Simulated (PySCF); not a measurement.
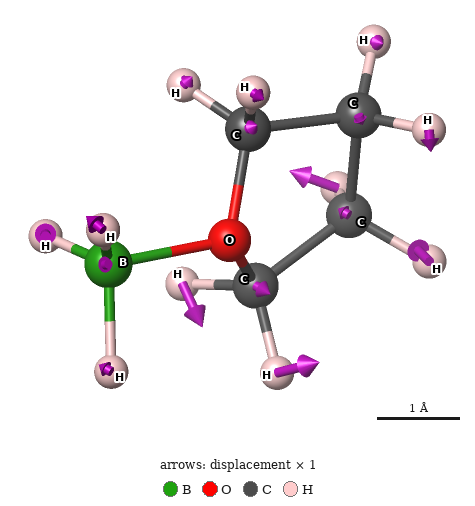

A relaxation of C4H11BO. The starting structure is drawn; purple arrows show the displacements, at their true length. The two geometries are superimposed by the best rigid fit.

The picture is a ball-and-stick view, seen from a free direction.

The start comes from GFN2-xTB. Its atoms were then displaced at random by about 0.03 Å.

Method: PBE0-D3(BJ)/def2-SVP geometry optimisation, gas phase (PySCF). 

**Atoms of which element are displaced furthest, and by how much?**

Hydrogen: up to 0.68 Å, against 0.24 Å for carbon.

**Describe the change and its energy.**

Over 20 geometry steps the energy falls by 23.6 kcal/mol. The largest move after the best rigid fit is that of an H atom, 0.68 Å. Largest moves by element: H 0.68 Å, C 0.24 Å, B 0.19 Å, O 0.07 Å. Near-neighbour distances that change, for instance: C–C 1.636 → 1.527 Å, B–H 1.122 → 1.221 Å, B–H 1.318 → 1.221 Å, B–H 1.141 → 1.229 Å. Bond angles that change, for instance: C–C–H 119.4° → 110.4°, C–C–H 106.8° → 115.6°, C–C–H 105.4° → 113.3°. Among other motions, torsion angles change about C–C by about 35°, C–O by about 25°, C–C by about 25°.

The PBE0-D3(BJ)/def2-SVP geometry optimisation behind this (17 atoms in its input) took 5.5 min of wall time on one thread of AMD EPYC, with a peak memory of 0.56 GiB. The host was shared with other jobs, which can slow a run.
